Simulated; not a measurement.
# Rb3Sb (model cell, started as anti-ReO3 type): from the cell to its phonons

Task: relax Rb3Sb (model cell, started as anti-ReO3 type), then find its harmonic phonons.

Method: DFT PBEsol, scalar-relativistic, plane waves, PAW; PAW set soft_1.

The structure was built from a prototype and need not be the compound's stable phase.

## 1. Starting point

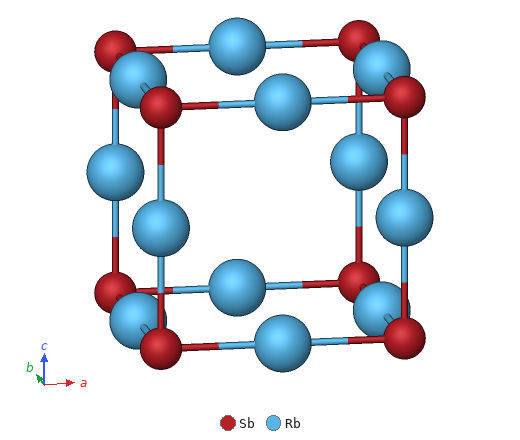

Start, viewed slightly off an axis; antimony red, rubidium blue. Some periodic images of atoms are drawn too.

## 2. Bringing the structure to rest

Harmonic phonons are second derivatives at a point where the forces vanish, and they are wanted at zero stress, so atoms and cell are relaxed first.

Contents of input.yaml:

```yaml
crystal:
  lattice:
    - [6.786, 0.0, 0.0]
    - [0.0, 6.786, 0.0]
    - [0.0, 0.0, 6.786]
  atoms:
    - { symbol: Sb, position: [0.0, 0.0, 0.0] }
    - { symbol: Rb, position: [0.5, 0.0, 0.0] }
    - { symbol: Rb, position: [0.0, 0.5, 0.0] }
    - { symbol: Rb, position: [0.0, 0.0, 0.5] }
kpoints:
  mp_grid: { grid: [6, 6, 6] }
hamiltonian:
  xc: pbesol
  pseudopotentials: { kind: paw, paw: { folder: soft_1 }, xc_functional: pbe }
scf:
  occupations: { method: gaussian, width: 0.1 }
output:
  forces: true
  stress: true
  eigenvalues: true
  write_density: true
  write_potential: true
  elf: true
  volumetric_format: npy
relax:
  adjacent_minimum: "off"
  f_tol: 0.005
  max_steps: 80
  cell: { stress_tol: 0.05 }
```

On the command line:

```sh
dft run input.yaml --threads 4 --pin off --max-ram 10240MiB --backend cpu --events-out ev --progress --plain --runs-dir out
```

Numbers of over 12 decimals in the logs are rounded to 6 here.

The log of the run:

```text
Engine: dft, aarch64-unknown-linux-gnu
Pseudopotentials: kind: paw
Pseudopotential: Sb, paw, valence charge 15, recommended cutoff 420 eV (normal), soft_1/Sb.paw
Pseudopotential: Rb, paw, valence charge 9, recommended cutoff 420 eV (normal), soft_1/Rb.paw
Functional definition: PBEsol
  exchange = pbesol_x
  correlation = pbesol_c
Crystal: 4 atoms, lattice volume = 312.494 Å³
Basis set: ecut = 420 eV, 6043 PW (Γ), exchange–correlation on 96×96×96 points (8 copies of the dense FFT grid, shifted against one another)
Bands: 26, of which v1, the nominal top of the filled ones, is band 21 counted from 1 (20 counted from 0)
Symmetry: 48 space group operations
Space group: Pm-3m (ITA 221), of the structure as read, at distance tolerance 6.8e-5 Å
k-points: 20 of 216
Non-local potential: Sb, projectors of the file, l = 0: 2, l = 1: 2, l = 2: 2, l = 3: 1
Non-local potential: Rb, projectors of the file, l = 0: 3, l = 1: 2, l = 2: 2
PAW form: soft (Blöchl's): semilocal exchange-correlation on the pseudo side does not see the compensation charge
PAW frozen core: Sb, regenerated for the run's functional, and the local potential with it (the file was generated under x = pbe(κ = 0.804, μ = 0.219515), c = pbe(β = 0.066725))
PAW frozen core: Rb, regenerated for the run's functional, and the local potential with it (the file was generated under x = pbe(κ = 0.804, μ = 0.219515), c = pbe(β = 0.066725))
PAW one-centre angular grid: Sb, 590 points (default); XC on 64 Gauss nodes
PAW one-centre angular grid: Rb, 110 points (default); XC on 64 Gauss nodes
Initial density: superposition of atomic densities (chi_scale 0.1, normalization cell, long waves kept (reshape's long-wave potential 0.01 eV rms))
Initial wavefunctions: pseudopotential atomic-orbital guess
Functional: x = pbesol(κ = 0.804, μ = 0.123457), c = pbesol(β = 0.046)
SCF iter   1: F=—  HF=-16060.802248 eV  |F-HF|=—  |Δ(HF+E_count)|=         —  Δρ=2.03e-2  dr2=2.37e0  ethr=3.10e-3  ⟨swp⟩=7.7  Hψ=2861  notcnv=0
preconditioner: auto → Resta (q_TF=auto, 1.953 Å⁻¹)  ε∞=4.4  [insulator: Δε(μ)=0.197 eV  Ē_g=2.772 eV  σ=0.100 eV  W_gap=0.83  n_scr=32 (ndim 8)  ℏωp=5.1 eV  f_vac=0.156  D(μ)=0.50/eV (n_scr^D=0)  ε∞_Penn≈4.4]
SCF iter   2: F=—  HF=-16060.080111 eV  |F-HF|=—  |Δ(HF+E_count)|=   7.22e-1  Δρ=9.16e-3  dr2=8.68e-1  ethr=3.10e-3  ⟨swp⟩=2.7  Hψ=1150  notcnv=0  defer=13
SCF iter   3: F=—  HF=-16059.841076 eV  |F-HF|=—  |Δ(HF+E_count)|=   2.39e-1  Δρ=3.13e-3  dr2=1.08e-1  ethr=2.07e-3  ⟨swp⟩=3.0  Hψ=686  notcnv=0  defer=15
SCF iter   4: F=—  HF=-16059.824132 eV  |F-HF|=—  |Δ(HF+E_count)|=   1.69e-2  Δρ=1.04e-3  dr2=1.82e-2  ethr=2.56e-4  ⟨swp⟩=2.9  Hψ=1024  notcnv=0  defer=14
SCF iter   5: F=—  HF=-16059.828771 eV  |F-HF|=—  |Δ(HF+E_count)|=   4.64e-3  Δρ=4.08e-4  dr2=1.70e-3  ethr=4.32e-5  ⟨swp⟩=2.0  Hψ=580  notcnv=0  defer=14
SCF iter   6: F=—  HF=-16059.830901 eV  |F-HF|=—  |Δ(HF+E_count)|=   2.13e-3  Δρ=1.25e-4  dr2=2.00e-4  ethr=4.04e-6  ⟨swp⟩=3.0  Hψ=878  notcnv=0  defer=14
SCF iter   7: F=—  HF=-16059.831256 eV  |F-HF|=—  |Δ(HF+E_count)|=   3.55e-4  Δρ=4.67e-5  dr2=2.23e-5  ethr=4.76e-7  ⟨swp⟩=3.2  Hψ=889  notcnv=0  defer=14
SCF iter   8: F=—  HF=-16059.831284 eV  |F-HF|=—  |Δ(HF+E_count)|=   2.80e-5  Δρ=1.55e-5  dr2=3.38e-6  ethr=5.31e-8  ⟨swp⟩=2.4  Hψ=794  notcnv=0  defer=14
SCF iter   9: F=-16059.831292 eV  HF=-16059.831291 eV  |F-HF|=2.94e-7  |Δ(HF+E_count)|=   7.36e-6  Δρ=3.29e-6  dr2=6.31e-8  ethr=2.38e-10  ⟨swp⟩=15.4  Hψ=4920  notcnv=0
SCF 1 converged in 9 iterations: F = -16059.831292 eV  dr2 = 6.31e-8
  greatest PAW one-centre occupation: 0.995 electrons in one spin orbital (limit 2), on the Sb atom at site 0 (counted from 0), in its partial waves of l = 2
relax step   1: F+E_penalty+E_count = -16059.83129156 eV  Δ(F+E_penalty+E_count) = +0.000e0 eV  max|allowed force component| = 6.619e-30 eV/Å  Δτ_max = 0.0000 Å  P = +1.107 GPa  Ω = 312.494 Å³  (9 SCF iters, dr2 threshold 1.00e-7 eV, accepted)
Crystal: 4 atoms, lattice volume = 328.535 Å³
Basis set: ecut = 420 eV, 6403 PW (Γ), exchange–correlation on 96×96×96 points (8 copies of the dense FFT grid, shifted against one another)
Initial density: handed on by an earlier stage of this run
Initial wavefunctions: those handed on with the density
iter 1 solved again at ethr=6.54e-6 eV; its pass at ethr=3.10e-3 eV (dr2=2.75e-3 eV) is discarded
SCF iter   1: F=—  HF=-16059.917068 eV  |F-HF|=—  |Δ(HF+E_count)|=         —  Δρ=5.54e-4  dr2=2.82e-3  ethr=6.54e-6  ⟨swp⟩=2.5  Hψ=3217  notcnv=0
preconditioner: auto → Resta (q_TF=auto, 1.936 Å⁻¹)  ε∞=1.9  [insulator: Δε(μ)=0.201 eV  Ē_g=10.908 eV  σ=0.100 eV  W_gap=0.52  n_scr=32 (ndim 8)  ℏωp=10.4 eV  f_vac=0.404  D(μ)=1.37/eV (n_scr^D=0)  ε∞_Penn≈1.9]
SCF iter   2: F=—  HF=-16059.917320 eV  |F-HF|=—  |Δ(HF+E_count)|=   2.52e-4  Δρ=3.10e-4  dr2=1.18e-3  ethr=6.54e-6  ⟨swp⟩=1.4  Hψ=530  notcnv=0
SCF iter   3: F=—  HF=-16059.917611 eV  |F-HF|=—  |Δ(HF+E_count)|=   2.91e-4  Δρ=1.45e-4  dr2=2.56e-4  ethr=2.82e-6  ⟨swp⟩=3.0  Hψ=793  notcnv=0
SCF iter   4: F=—  HF=-16059.917543 eV  |F-HF|=—  |Δ(HF+E_count)|=   6.77e-5  Δρ=4.60e-5  dr2=3.54e-5  ethr=6.11e-7  ⟨swp⟩=2.0  Hψ=602  notcnv=0
SCF iter   5: F=—  HF=-16059.917573 eV  |F-HF|=—  |Δ(HF+E_count)|=   2.98e-5  Δρ=1.38e-5  dr2=3.31e-6  ethr=8.42e-8  ⟨swp⟩=2.0  Hψ=584  notcnv=0
SCF iter   6: F=-16059.917580 eV  HF=-16059.917580 eV  |F-HF|=2.57e-7  |Δ(HF+E_count)|=   6.63e-6  Δρ=3.80e-6  dr2=1.14e-7  ethr=9.52e-10  ⟨swp⟩=12.3  Hψ=4878  notcnv=0
SCF 2 converged in 6 iterations: F = -16059.917580 eV  dr2 = 1.14e-7
relax step   2: F+E_penalty+E_count = -16059.91758017 eV  Δ(F+E_penalty+E_count) = -8.629e-2 eV  max|allowed force component| = 1.173e-30 eV/Å  Δτ_max = 0.0000 Å  P = +0.639 GPa  Ω = 328.535 Å³  energy of the carried Pulay correction = -1.549e-4 eV  (6 SCF iters, dr2 threshold 4.00e-7 eV, accepted)
Crystal: 4 atoms, lattice volume = 353.255 Å³
Basis set: ecut = 420 eV, 6931 PW (Γ), exchange–correlation on 96×96×96 points (8 copies of the dense FFT grid, shifted against one another)
iter 1 solved again at ethr=1.27e-5 eV; its pass at ethr=3.10e-3 eV (dr2=5.34e-3 eV) is discarded
SCF iter   1: F=—  HF=-16059.969704 eV  |F-HF|=—  |Δ(HF+E_count)|=         —  Δρ=7.86e-4  dr2=5.39e-3  ethr=1.27e-5  ⟨swp⟩=1.2  Hψ=3181  notcnv=0
preconditioner: auto → Resta (q_TF=auto, 1.913 Å⁻¹)  ε∞=1.8  [insulator: Δε(μ)=0.125 eV  Ē_g=10.936 eV  σ=0.100 eV  W_gap=0.59  n_scr=32 (ndim 8)  ℏωp=10.1 eV  f_vac=0.420  D(μ)=1.07/eV (n_scr^D=0)  ε∞_Penn≈1.8]
SCF iter   2: F=—  HF=-16059.971009 eV  |F-HF|=—  |Δ(HF+E_count)|=   1.31e-3  Δρ=4.43e-4  dr2=3.12e-3  ethr=1.27e-5  ⟨swp⟩=2.0  Hψ=602  notcnv=0
SCF iter   3: F=—  HF=-16059.971769 eV  |F-HF|=—  |Δ(HF+E_count)|=   7.60e-4  Δρ=2.28e-4  dr2=5.78e-4  ethr=7.43e-6  ⟨swp⟩=2.0  Hψ=583  notcnv=0
SCF iter   4: F=—  HF=-16059.972055 eV  |F-HF|=—  |Δ(HF+E_count)|=   2.86e-4  Δρ=5.22e-5  dr2=5.11e-5  ethr=1.38e-6  ⟨swp⟩=2.0  Hψ=617  notcnv=0
SCF iter   5: F=—  HF=-16059.972099 eV  |F-HF|=—  |Δ(HF+E_count)|=   4.40e-5  Δρ=1.92e-5  dr2=3.39e-6  ethr=1.22e-7  ⟨swp⟩=2.1  Hψ=799  notcnv=0
SCF iter   6: F=-16059.972110 eV  HF=-16059.972109 eV  |F-HF|=5.26e-7  |Δ(HF+E_count)|=   1.02e-5  Δρ=6.34e-6  dr2=2.94e-7  ethr=9.52e-10  ⟨swp⟩=13.1  Hψ=5200  notcnv=0
SCF 3 converged in 6 iterations: F = -16059.972110 eV  dr2 = 2.94e-7
relax step   3: F+E_penalty+E_count = -16059.97211001 eV  Δ(F+E_penalty+E_count) = -5.453e-2 eV  max|allowed force component| = 6.640e-30 eV/Å  Δτ_max = 0.0000 Å  P = +0.103 GPa  Ω = 353.255 Å³  energy of the carried Pulay correction = -3.790e-4 eV  (6 SCF iters, dr2 threshold 4.00e-7 eV, accepted)
[...]
relax step   4: F+E_penalty+E_count = -16059.97396267 eV  Δ(F+E_penalty+E_count) = -1.853e-3 eV  max|allowed force component| = 7.504e-30 eV/Å  Δτ_max = 0.0000 Å  P = -0.003 GPa  Ω = 359.403 Å³  energy of the carried Pulay correction = -4.322e-4 eV  (6 SCF iters, dr2 threshold 2.66e-8 eV, accepted)
Initial wavefunctions: pseudopotential atomic-orbital guess (no wavefunctions were taken with the density)
iter 1 solved again at ethr=3.77e-7 eV; its pass at ethr=3.10e-3 eV (dr2=1.58e-4 eV) is discarded
SCF iter   1: F=—  HF=-16059.973865 eV  |F-HF|=—  |Δ(HF+E_count)|=         —  Δρ=5.42e-5  dr2=7.03e-6  ethr=3.77e-7  ⟨swp⟩=4.1  Hψ=4192  notcnv=0
preconditioner: auto → Resta (q_TF=auto, 1.908 Å⁻¹)  ε∞=1.8  [insulator: Δε(μ)=0.119 eV  Ē_g=10.929 eV  σ=0.100 eV  W_gap=0.56  n_scr=32 (ndim 8)  ℏωp=10.0 eV  f_vac=0.411  D(μ)=1.14/eV (n_scr^D=0)  ε∞_Penn≈1.8]
SCF iter   2: F=—  HF=-16059.974255 eV  |F-HF|=—  |Δ(HF+E_count)|=   3.90e-4  Δρ=3.01e-5  dr2=4.37e-6  ethr=1.67e-8  ⟨swp⟩=2.6  Hψ=874  notcnv=0
SCF iter   3: F=—  HF=-16059.974303 eV  |F-HF|=—  |Δ(HF+E_count)|=   4.83e-5  Δρ=1.92e-5  dr2=4.64e-7  ethr=1.04e-8  ⟨swp⟩=2.0  Hψ=601  notcnv=0
SCF iter   4: F=—  HF=-16059.974494 eV  |F-HF|=—  |Δ(HF+E_count)|=   1.90e-4  Δρ=4.63e-6  dr2=8.39e-8  ethr=1.10e-9  ⟨swp⟩=2.6  Hψ=600  notcnv=0
SCF iter   5: F=—  HF=-16059.974496 eV  |F-HF|=—  |Δ(HF+E_count)|=   1.99e-6  Δρ=8.11e-7  dr2=9.14e-9  ethr=2.00e-10  ⟨swp⟩=2.2  Hψ=606  notcnv=0
SCF iter   6: F=—  HF=-16059.974496 eV  |F-HF|=—  |Δ(HF+E_count)|=   2.63e-8  Δρ=5.18e-7  dr2=8.87e-9  ethr=2.18e-11  ⟨swp⟩=2.1  Hψ=886  notcnv=0
SCF iter   7: F=—  HF=-16059.974496 eV  |F-HF|=—  |Δ(HF+E_count)|=   4.73e-9  Δρ=1.15e-7  dr2=3.82e-10  ethr=2.11e-11  ⟨swp⟩=2.1  Hψ=585  notcnv=0
SCF iter   8: F=—  HF=-16059.974496 eV  |F-HF|=—  |Δ(HF+E_count)|=  6.91e-11  Δρ=4.48e-8  dr2=4.78e-11  ethr=1.00e-12  ⟨swp⟩=2.0  Hψ=583  notcnv=0
SCF iter   9: F=-16059.974496 eV  HF=-16059.974496 eV  |F-HF|=7.28e-12  |Δ(HF+E_count)|=  1.09e-11  Δρ=9.22e-9  dr2=4.24e-13  ethr=1.00e-12  ⟨swp⟩=7.3  Hψ=2711  notcnv=0
SCF 5 converged in 9 iterations: F = -16059.974496 eV  dr2 = 4.24e-13
relax step   5: F+E_penalty+E_count = -16059.97449564 eV  Δ(F+E_penalty+E_count) = -5.330e-4 eV  max|allowed force component| = 3.595e-30 eV/Å  Δτ_max = 0.0000 Å  P = -0.002 GPa  Ω = 359.403 Å³  stress off target by 1.50e-3 GPa  SCF on the basis re-selected at this cell (its energy is not comparable with the rows above)  (9 SCF iters)
basis re-selected at this cell: Δ(F+E_penalty+E_count) = -5.330e-4 eV, ΔP = +0.001 GPa vs the last step (what re-selecting the basis moved, of the pressure what is left beyond the Pulay correction that the steps carried, after the strain that the cell walked since its last selection, with what the two solves' SCF thresholds leave and, on support functions, any second-order correction that the steps lacked; it is no m [...]
SCF converged after 9 iterations
Free energy (F): -16059.974496 eV
Harris-Foulkes:  -16059.974496 eV  (|F-HF|=7.28e-12)
Internal energy: -16059.968711 eV  (E = F + TS)
E sigma→0 (E₀):  -16059.971603 eV
Entropy (-TS):   -0.005784 eV (-1.446 meV/atom)
Fermi energy:    1.478914 eV
--- Per-component energies (eV) ---
  E_band       = -613.495360
  E_kinetic    = 704.467040
  E_local      = -5402.326131  (includes V_loc(G=0)·N_el)
  E_nonlocal   = 960.412630
  E_hartree    = 2041.115465
  E_xc         = -463.881462
  E_vxc        = -473.150791  (∫ρ·V_xc dr)
  E_paw        = -12190.424119  (= ΣΔE_a)
  E_vpaw       = -485.129085  (= ΣTr[D̂ρ^β])
  E_aug_tail   = 0.000078  (compensation charges beyond the density's cutoff)
  E_ewald      = -1710.035081
  E_core_change = 0.702869  (= ΣΔE_core)
  E_smearing   = -0.005784  (= −TS)
  E_closure    = -0.000000  (closes the sum)
  Σ components = -16059.974496   (vs F -16059.974496, Δ=0.00e0)
--- Forces (eV/Å), atoms counted from 1 ---
  atom   1  Sb     0.00000000    -0.00000000    -0.00000000
  atom   2  Rb    -0.00000000    -0.00000000    -0.00000000
  atom   3  Rb    -0.00000000    -0.00000000     0.00000000
  atom   4  Rb     0.00000000     0.00000000     0.00000000
  max |Σ_I F_I| component: 4.55e-30 eV/Å
--- Stress (GPa, compression-positive) ---
       -0.001503       0.000000      -0.000000
       -0.000000      -0.001503       0.000000
       -0.000000       0.000000      -0.001503
  P = ⅓ Tr σ = -0.0015 GPa (-0.015 kbar)
--- Band table (eV; the first three rows and the last of 20) ---
  k-point 0: bands = [... 17 lower, -6.0636, 1.1762, 1.3901, 1.3901, 1.3901, 3.3519, 3.3519, 4.1965, ... 1 higher]
  k-point 1: bands = [... 17 lower, -6.0322, 0.9598, 1.3763, 1.3763, 1.5070, 3.2818, 3.4628, 4.0896, ... 1 higher]
  k-point 2: bands = [... 17 lower, -5.9680, 0.6197, 1.3492, 1.3492, 1.7860, 2.8622, 3.7755, 3.9578, ... 1 higher]
  k-point 19: bands = [... 17 lower, -5.6847, 0.5058, 0.5058, 0.5058, 2.9375, 3.1904, 3.1904, 3.1904, ... 1 higher]
--- Relaxed structure (4 steps of the walk, 4 accepted, 1 SCFs on fresh bases) ---
  F+E_penalty+E_count = -16059.97449564 eV   max|allowed force component| = 3.595e-30 eV/Å   (the final SCF, on the basis selected at the relaxed cell)
  cell:  # Å, volume = 359.4028 Å³
    - [7.109851, 0, 0]
    - [0, 7.109851, 0]
    - [0, 0.0, 7.109851]
  atoms:
    - { symbol: Sb, position: [0, 0, 0] }
    - { symbol: Rb, position: [0.5, 0, 0] }
    - { symbol: Rb, position: [0, 0.5, 0] }
    - { symbol: Rb, position: [0, 0, 0.5] }
```

Run time: 17 s. Hardware: 4 threads of Arm Neoverse V1, shared host; peak memory 0.68 GiB.

The steps of the relaxation:

```tsv
step	energy less that of the first step (eV)	largest force component (eV/Å)	pressure (GPa)	volume (Å³)
1	0.0000	0.0000	1.11	312.49
2	-0.0863	0.0000	0.64	328.54
3	-0.1408	0.0000	0.10	353.25
4	-0.1427	0.0000	0.00	359.40
5*	-0.1432	0.0000	0.00	359.40
```

Relaxation steps marked * repeat the geometry before them on a plane-wave basis chosen anew for their cell, so energy and pressure can jump there.

Forces are held to the 48 operations that the run works with; a distortion that breaks them can't arise in this run.

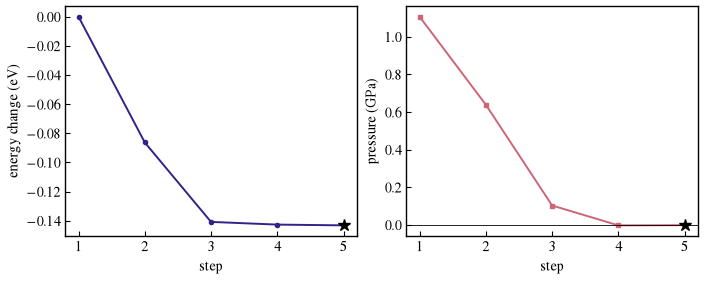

Energy and pressure along the relaxation. Stars mark steps on a basis chosen anew.

```tsv
conventional cell, symmetrised	before	after	change
a (Å)	6.786	7.110	+4.8 %
b (Å)	6.786	7.110	+4.8 %
c (Å)	6.786	7.110	+4.8 %
volume (Å³/atom)	78.12	89.85	+15.0 %
```

This step gave:

| Property | Result |
| --- | --- |
| pressure | -0.001503 GPa |
| volume per atom | 89.85 Å³ |
| gap on the k-mesh | 0 eV |

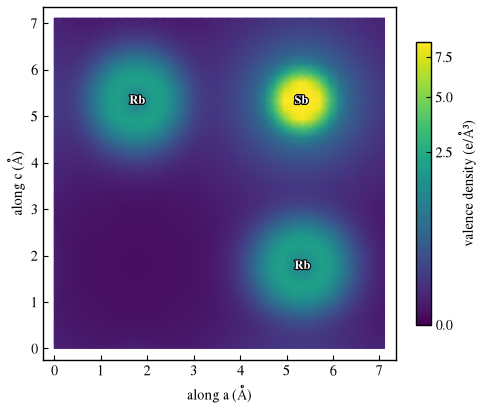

Valence density in the ac plane at fractional y = 0.000, with atoms of Sb and Rb within 0.2 Å of it. It is the smooth field of the valence electrons, not physical close to the nuclei. The map starts off the cell's origin, so that atoms lie inside it. The colour scale is stretched toward low values.

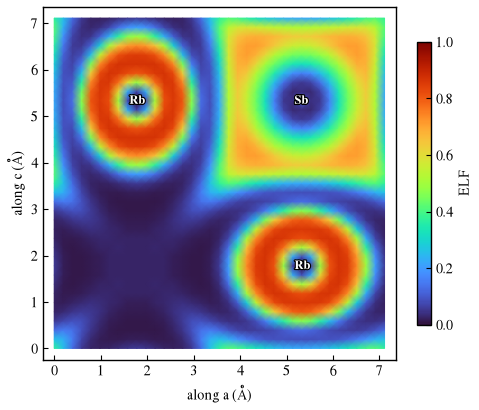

ELF in the ac plane at fractional y = 0.000, with atoms of Sb and Rb within 0.2 Å of it. It is the smooth field of the valence electrons, not physical close to the nuclei. The map starts off the cell's origin, so that atoms lie inside it.

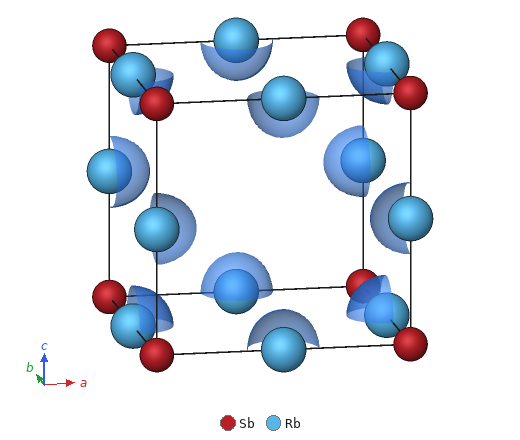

Surface of ELF = 0.79.

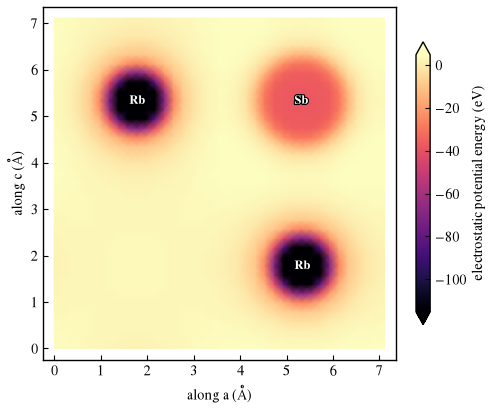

Electrostatic potential energy in the ac plane at fractional y = 0.000, with atoms of Sb and Rb within 0.2 Å of it. With pseudopotentials it is smooth inside the atoms' cores, unlike the true potential. The map starts off the cell's origin, so that atoms lie inside it.

In this step the volume went from 78.12 to 89.85 Å³/atom.

## 3. Relaxation

The relaxation is repeated from its end on the same settings, as a check that it has come to rest.

input.yaml, the sections that differ from step 2:

```yaml
crystal:
  lattice:
    - [7.1098510963, 0.0, 0.0]
    - [0.0, 7.1098510963, 0.0]
    - [0.0, 0.0, 7.1098510963]
  atoms:
    - { symbol: Sb, position: [0.0, 0.0, 0.0] }
    - { symbol: Rb, position: [0.5, 0.0, 0.0] }
    - { symbol: Rb, position: [0.0, 0.5, 0.0] }
    - { symbol: Rb, position: [0.0, 0.0, 0.5] }
output:
  forces: true
  stress: true
  eigenvalues: true
# kpoints, hamiltonian, scf, relax: as in step 2
```

The log of the run:

```text
[...]
Crystal: 4 atoms, lattice volume = 359.403 Å³
Basis set: ecut = 420 eV, 7075 PW (Γ), exchange–correlation on 96×96×96 points (8 copies of the dense FFT grid, shifted against one another)
Bands: 26, of which v1, the nominal top of the filled ones, is band 21 counted from 1 (20 counted from 0)
Symmetry: 48 space group operations
[...]
k-points: 20 of 216
[...]
--- Relaxed structure (1 steps of the walk, 1 accepted, 1 SCFs on fresh bases) ---
[...]
cell:  # Å, volume = 359.4028 Å³
    - [7.1098510963, 0.0, 0.0]
    - [0.0, 7.1098510963, 0.0]
    - [0.0, 0.0, 7.1098510963]
  atoms:
    - { symbol: Sb, position: [0.0, 0.0, 0.0] }
    - { symbol: Rb, position: [0.5, 0.0, 0.0] }
    - { symbol: Rb, position: [0.0, 0.5, 0.0] }
    - { symbol: Rb, position: [0.0, 0.0, 0.5] }
[key lines of the parts left out:]
SCF converged after 7 iterations
Free energy (F): -16059.974496 eV
Fermi energy:    1.478915 eV
P = ⅓ Tr σ = -0.0015 GPa (-0.015 kbar)
```

Run time: 7.2 s. Hardware: 4 threads; peak memory 0.68 GiB.

Little changed from the start: no atom moved by 0.005 Å and no cell edge by 0.1 %.

In this step the volume went from 89.85 to 89.85 Å³/atom.

## 4. Relaxing to small forces for the phonons

Phonons need a cell at rest on their own settings, so the relaxation is repeated with tight tolerances on forces and stress, using the mesh and the filling of the phonon run that follows.

input.yaml, as its differences from that of step 3:

```diff
@@ -16,3 +16,3 @@
 scf:
-  occupations: { method: gaussian, width: 0.1 }
+  occupations: { method: methfessel_paxton, width: 0.2 }
 output:
@@ -23,4 +23,4 @@
   adjacent_minimum: "off"
-  f_tol: 0.005
-  max_steps: 80
-  cell: { stress_tol: 0.05 }
+  f_tol: 0.001
+  max_steps: 60
+  cell: { stress_tol: 0.01 }
```

The log of the run:

```text
[...]
Crystal: 4 atoms, lattice volume = 359.403 Å³
Basis set: ecut = 420 eV, 7075 PW (Γ), exchange–correlation on 96×96×96 points (8 copies of the dense FFT grid, shifted against one another)
Bands: 26, of which v1, the nominal top of the filled ones, is band 21 counted from 1 (20 counted from 0)
Symmetry: 48 space group operations
[...]
k-points: 20 of 216
[...]
--- Relaxed structure (1 steps of the walk, 1 accepted, 1 SCFs on fresh bases) ---
[...]
cell:  # Å, volume = 359.4028 Å³
    - [7.1098510963, 0.0, 0.0]
    - [0.0, 7.1098510963, 0.0]
    - [0.0, 0.0, 7.1098510963]
  atoms:
    - { symbol: Sb, position: [0.0, 0.0, 0.0] }
    - { symbol: Rb, position: [0.5, 0.0, 0.0] }
    - { symbol: Rb, position: [0.0, 0.5, 0.0] }
    - { symbol: Rb, position: [0.0, 0.0, 0.5] }
[key lines of the parts left out:]
SCF converged after 7 iterations
Free energy (F): -16059.967498 eV
Fermi energy:    1.483201 eV
P = ⅓ Tr σ = -0.0041 GPa (-0.041 kbar)
```

Wall time 7.1 s (4 threads); peak memory 0.67 GiB.

Little changed from the start: no atom moved by 0.005 Å and no cell edge by 0.1 %.

This step gave:

```yaml
pressure: -0.004110 GPa
```

The forces vanish by symmetry and the pressure is -0.004 GPa, within the tolerances set. The cell now holds 89.85 Å³/atom.

(Part 1 of 2 ends here.)

[Logs are printed without paths, hosts, clocks, repeated set-up lines and the standing remarks that a program may print on its own settings, such as how far it seeks lower states.]

[Hosts, paths, dates, database ids (printed as entryN), source tags and the programs' standing remarks are cut or masked in the printed files.]
